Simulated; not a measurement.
## Electronic structure of AlClH₂···C₂H₆ in real space

Input file:

```
crystal:
  periodic: [false, false, false]
  atoms:
    - {symbol: Al, position_ang: [-0.911926, 1.507393, 1.080007]}
    - {symbol: C, position_ang: [0.266803, -0.090425, -0.811592]}
    - {symbol: C, position_ang: [0.548086, -1.521973, -0.399149]}
    - {symbol: H, position_ang: [-1.627495, 0.219269, 1.642717]}
    - {symbol: H, position_ang: [-1.526467, 2.484220, 0.005826]}
    - {symbol: H, position_ang: [0.771987, 0.614807, -0.129218]}
    - {symbol: Cl, position_ang: [0.767949, 2.203617, 2.159111]}
    - {symbol: H, position_ang: [-0.811706, 0.105283, -0.866133]}
    - {symbol: H, position_ang: [0.662562, 0.154921, -1.799545]}
    - {symbol: H, position_ang: [0.103414, -2.224378, -1.106525]}
    - {symbol: H, position_ang: [0.135478, -1.736947, 0.588326]}
    - {symbol: H, position_ang: [1.621416, -1.715589, -0.363721]}
basis:
  gaussian: {orbitals: def2-TZVPP}
hamiltonian: {xc: pbe0, dispersion: d4}
output: {orbitals: {seedname: orbitals}}
```

Command:

```sh
dft run in.yaml --threads 4 --pin off --events-out ev --progress --plain --max-ram 9574MiB
```

The product side of a reaction path; geometry: PBE0-D4/def2-TZVP.

Method: RKS PBE0-D4/def2-TZVPP.

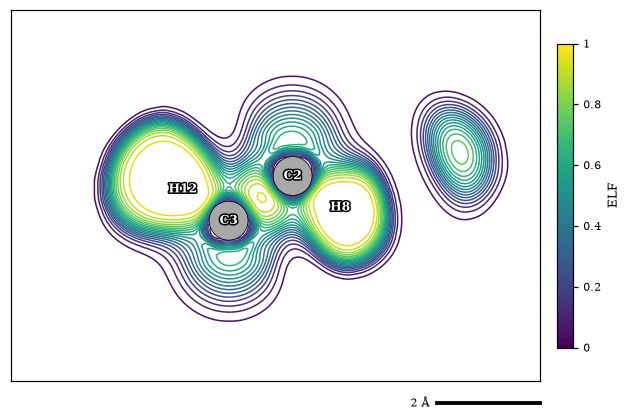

Figure 1. ELF on the plane of atoms C2, C3 and H12. Grey discs cover the atomic cores.

**Interpret the plot.**

The section cuts through C and H sites.
C–C (1.52 Å): the ELF peaks at about 0.95 between the atoms (a covalent bond).
C–H (1.09 Å): the ELF climbs to about 1 towards the hydrogen, as it does in any bond to H: a covalent bond by its length.

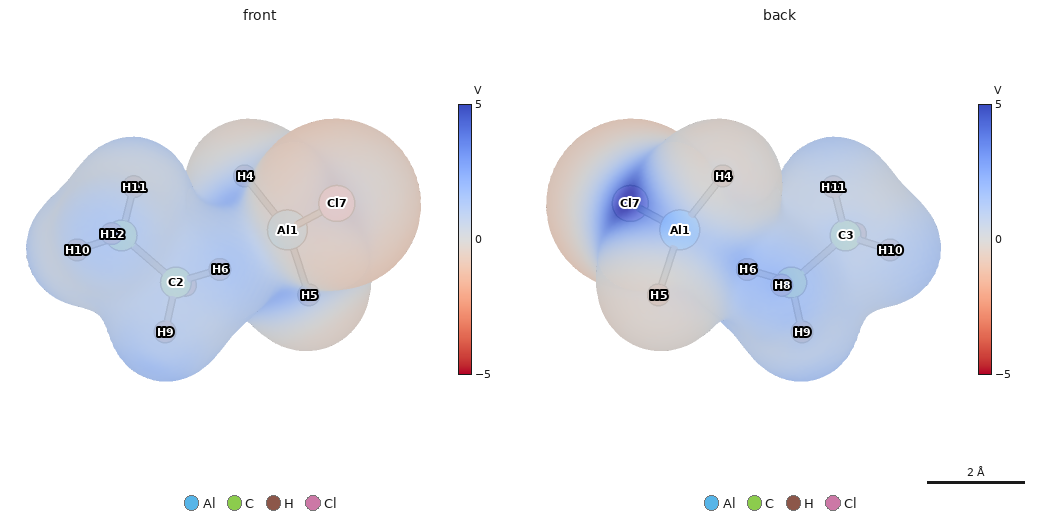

Figure 2. The electrostatic potential painted on the density surface at 0.004 e/bohr³, seen from the front and from behind; red is negative and blue positive.

**Which sites attract a positive test charge, and which a negative one?**

A positive charge is drawn to the negative regions and a negative charge to the positive ones. The most negative region (about −0.7 V) lies over Cl7, the most positive (about +4.5 V) over Al1.

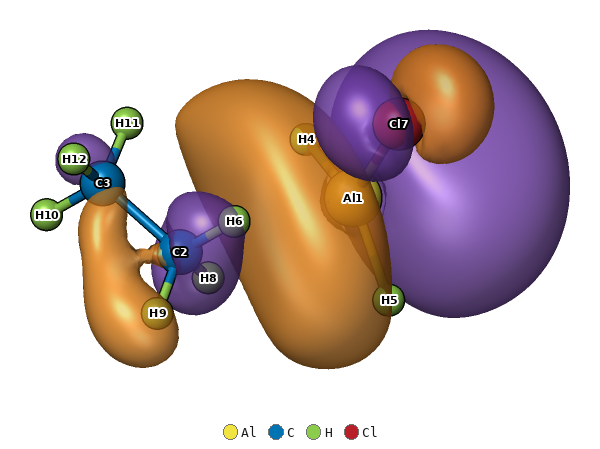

Figure 3. The LUMO at ±0.06 Å⁻³ᐟ² (orange and purple are the two phases), seen across its widest extent.

**Describe this orbital and give its energy.**

By Hirshfeld shares it lies mainly on Al1 (about 65 %), Cl7 (about 10 %) and C2 (about 5 %). Its energy is −0.63 eV.

The PBE0-D4/def2-TZVPP run behind this (12 atoms in its input) took 2.9 s (wall time) on 4 threads of Arm Neoverse V1. The host was shared, so the time is rough. The program was a development build.
